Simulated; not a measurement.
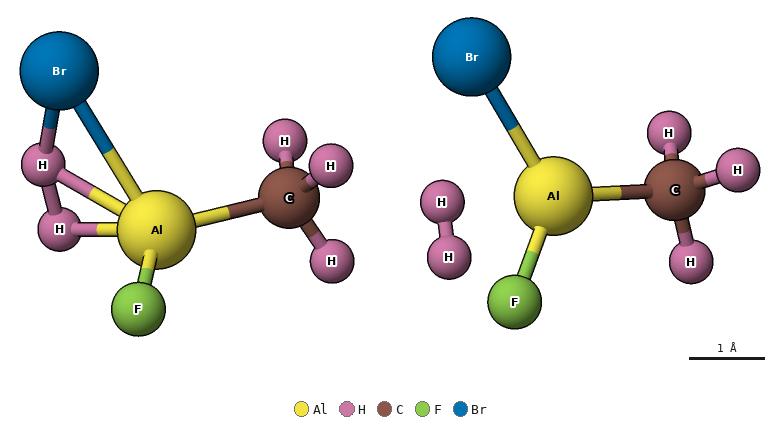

Two geometries of CH$_{5}$AlBrF (started from a transition state, displaced along its imaginary mode), drawn at one scale. One is the start of a relaxation, the other its converged end. A ball-and-stick model, seen at a tilt.

The calculation used RKS PBE0-D4/def2-TZVP. Set-up: force threshold 0.005 eV/Å; at most 200 steps.

**Which geometry has the lower energy?**

The right one is the relaxed one. The energy falls by 1.255 eV in 26 accepted moves (29 points after the start). Largest force component: 0.89 eV/Å at the start, 0.0012 eV/Å at the end. The line search rejected the trial steps at points 8, 26, 28 of the run, counted from 0. The forces were under the threshold at step 24 (counted from 0), but the run went on from there. The largest move after the best rigid fit is that of an H atom, 0.92 Å. Largest moves by element: H 0.92 Å, Br 0.68 Å, Al 0.65 Å, F 0.24 Å, C 0.14 Å. Among the contacts that change: Br–H 1.701 → 3.169 Å, Al–H 1.705 → 2.349 Å, Al–H 1.850 → 2.350 Å, Al–Br 2.549 → 2.256 Å. Bonds break, among them: Al–H (1.71 → 2.35 Å), Br–H (1.70 → 3.17 Å). Among the angles between lasting bonds that change: C–Al–Br 110.6° → 122.0°, F–Al–Br 107.6° → 116.1°, Al–C–H 115.3° → 111.5°. The run took 89 s on 4 threads of Arm Neoverse V2, with other jobs on the host.
